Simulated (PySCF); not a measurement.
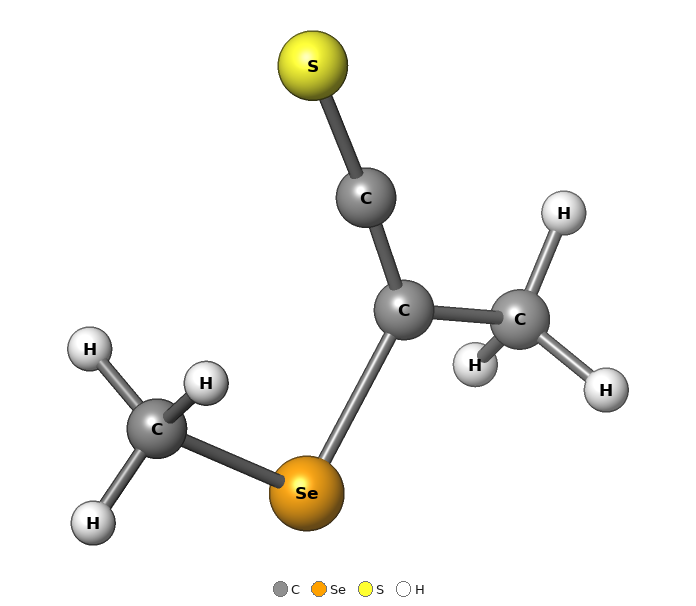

A ball-and-stick model of a molecule.

The geometry was computed by an optimisation with GFN2-xTB. No frequency run is at hand to confirm it as a minimum.

Description:

It has 12 atoms: 4 carbon, 6 hydrogen, 1 sulfur and 1 selenium (C₄H₆SSe). SMILES: `C[Se]C(C)=C=S`. It has no ring. Coordination: 2 C tetrahedral; 1 Se bent; 1 C trigonal planar; 1 C linear.

More results for the same structure follow; atom numbers are the same in all pictures, views and colours differ.

## Geometry

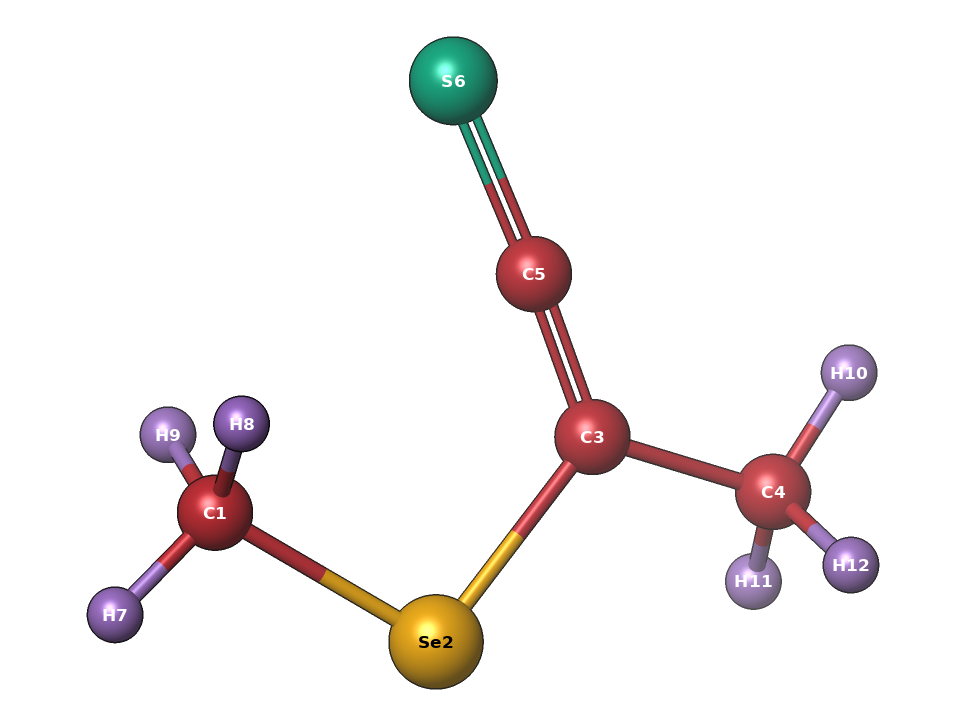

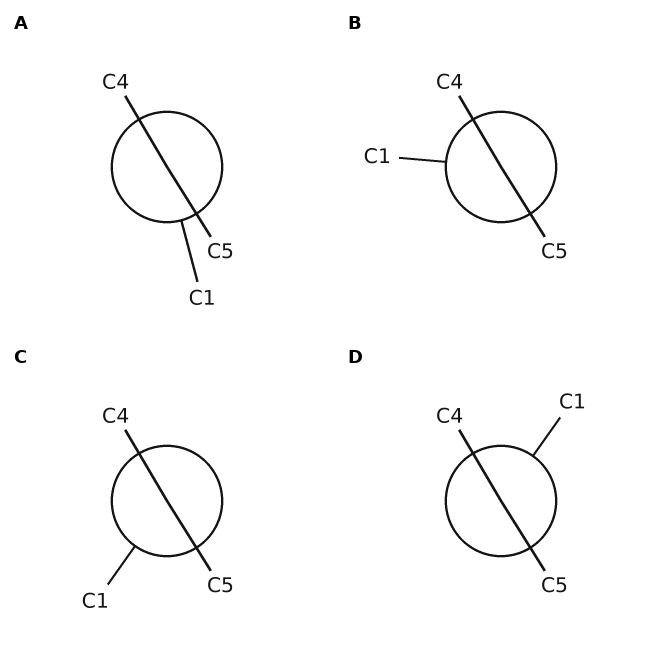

Distant atoms are faded towards the background colour. Bonds that would overlap in a projection are set slightly apart. No frequency run is at hand to confirm it as a minimum.

Question: Which Newman projection shows the view along C3–Se2, with C3 in front?

Answer: A. The torsion angle C4–C3–Se2–C1 is −174°, antiperiplanar (anti).

## Excitation

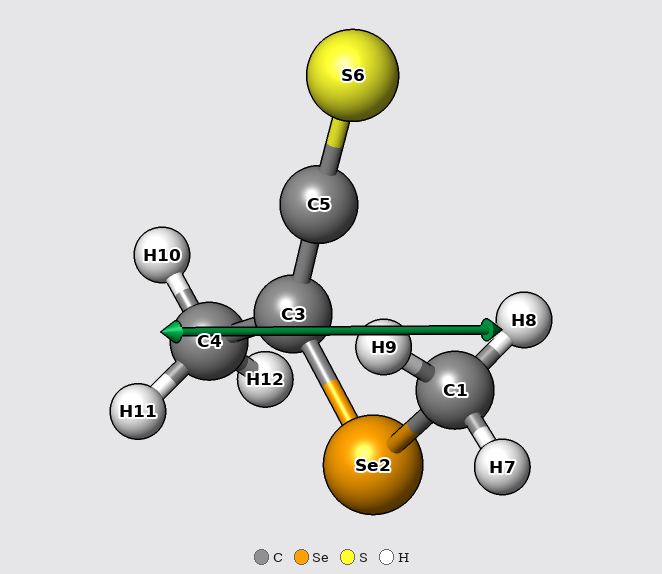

The double arrow shows the direction of the transition dipole to excited singlet state 5 (its length means nothing). No frequency run is at hand to confirm it as a minimum. Level of theory: TDDFT ωB97X-D/def2-SVPD, vertical, gas phase, core orbitals frozen in the response (PySCF 2.14.0).

Question: Where does the transition lie, and how strong is it?

Answer: 5.52 eV (225 nm), oscillator strength 0.059, mainly HOMO → LUMO+2 (weight 0.55); transition dipole 1.67 D.

## Quadrupole coupling

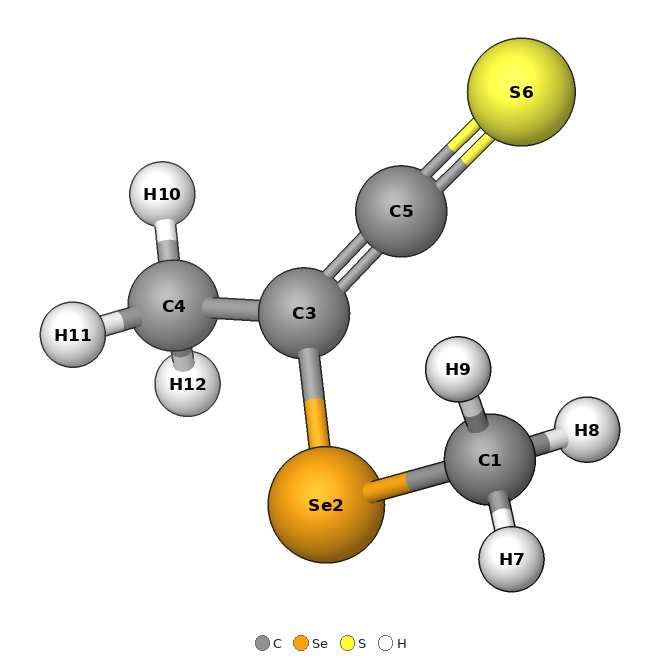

No frequency run is at hand to confirm it as a minimum. Electric field gradients from the ground-state density, PBE0/pcSseg-1 (PySCF 2.14.0), non-relativistic apart from any core potentials.

Give the largest field-gradient component, the quadrupole coupling constant and the asymmetry for 33S at S6 (Q = −67.81 mb), 2H at H7 (Q = 2.86 mb), 2H at H8 (Q = 2.86 mb).

```json
{"atom": "S6", "V_zz (a.u.)": "−2.320", "e²qQ/h (MHz)": "37.0", "η": "0.06"}
{"atom": "H7", "V_zz (a.u.)": "0.316", "e²qQ/h (MHz)": "0.212", "η": "0.04"}
{"atom": "H8", "V_zz (a.u.)": "0.311", "e²qQ/h (MHz)": "0.209", "η": "0.02"}
```

## Polarisability

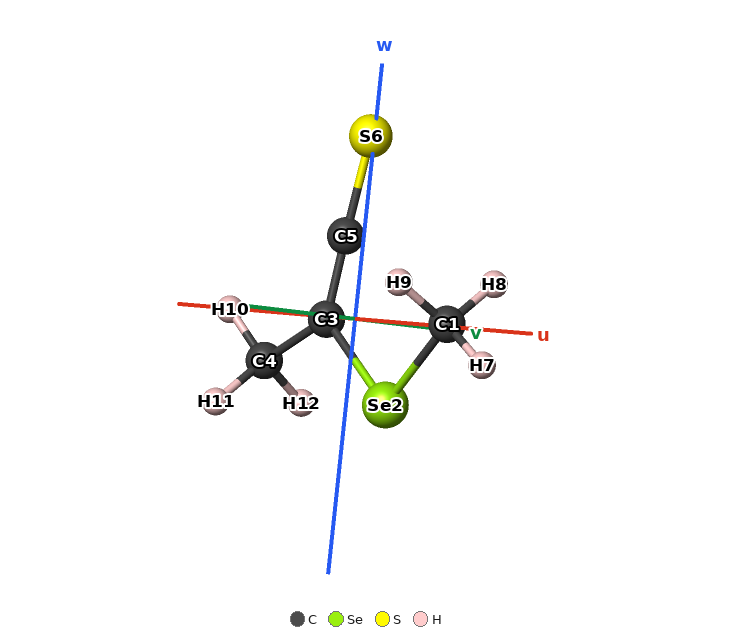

The lines u, v and w are the principal axes of the static dipole polarisability. No frequency run is at hand to confirm it as a minimum. Level of theory: ωB97X-D/def2-SVPD (PySCF 2.14.0).

Question: Along which axis is the molecule most polarisable, and along which least?

Answer: Most along w (nearly parallel to the C3–C5 bond), least along v.

Question: Give the three principal values.

Answer: u 97.1, v 69.9, w 139.1 bohr³; mean 102.1, anisotropy 60.4 bohr³.

The geometry is semi-empirical. Around Se such bond lengths and angles can be off by a tenth of an ångström or more and by several degrees, and values that hang on the shape move with them.

Wall time of the runs with 12 atoms in the input: PBE0/pcSseg-1 NMR shielding, 37 s; TDDFT wB97X-D/def2-SVPD, 64 s. They ran on one thread (processor not recorded). Each time covers all that its run computed.
